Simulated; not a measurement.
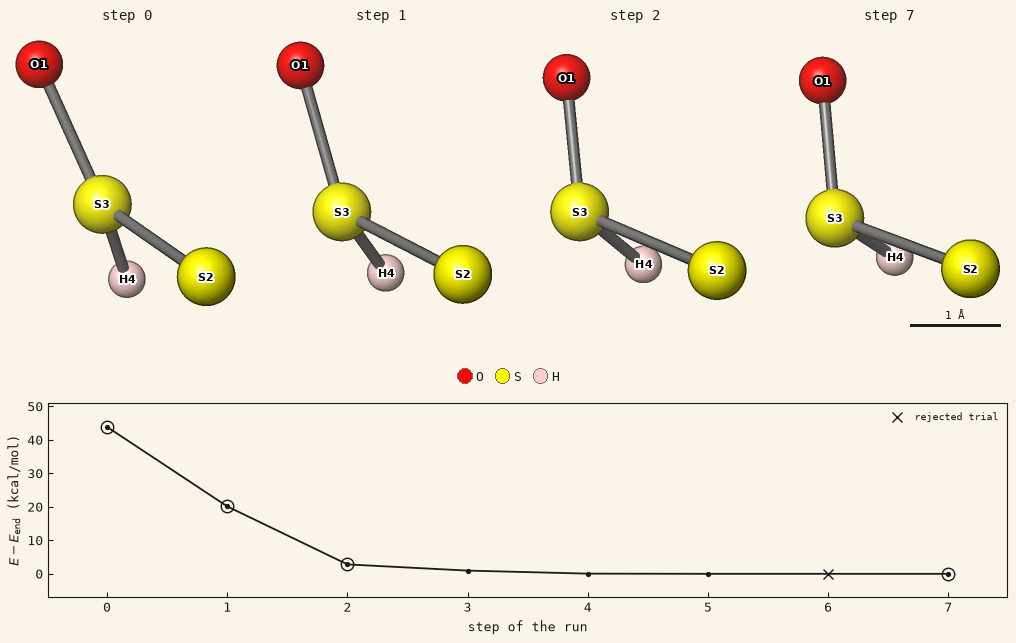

Frames of a relaxation of HS2O (charge −1), marked on the history of the run. Style: ball-and-stick. Shown from a free direction.

These are results of an electronic-structure code, RKS PBE-D4/def2-SVPD, not measurements. Set-up: force threshold 0.03 eV/Å; at most 250 steps.

What happens along the run?

The largest move after the best rigid fit is that of S3, 0.40 Å. Largest moves by element: S 0.40 Å, O 0.32 Å, H 0.26 Å. Some distances before and after: O1–S3 1.710 → 1.554 Å, S3–H4 1.360 → 1.416 Å, S2–S3 2.110 → 2.086 Å. Bond angles that change, for instance: O1–S3–H4 131.6° → 103.0°, O1–S3–S2 123.4° → 114.8°, S2–S3–H4 103.0° → 95.8°. The energy falls by 43.9 kcal/mol in 6 accepted moves (7 points after the start). The largest force component goes from 2.7 to 0.0034 eV/Å. The line search rejected the trial step at point 6 of the run, counted from 0. The run took 9 s on 2 threads of AMD EPYC 7R13, with other jobs on the host. From step 0 to 1: S3 moves most (0.20 Å), energy −23.8 kcal/mol. From step 1 to 2: O and S atoms move most (0.20 Å), energy −17.3 kcal/mol. From step 2 to 7: H4 moves most (0.09 Å), energy −2.81 kcal/mol.
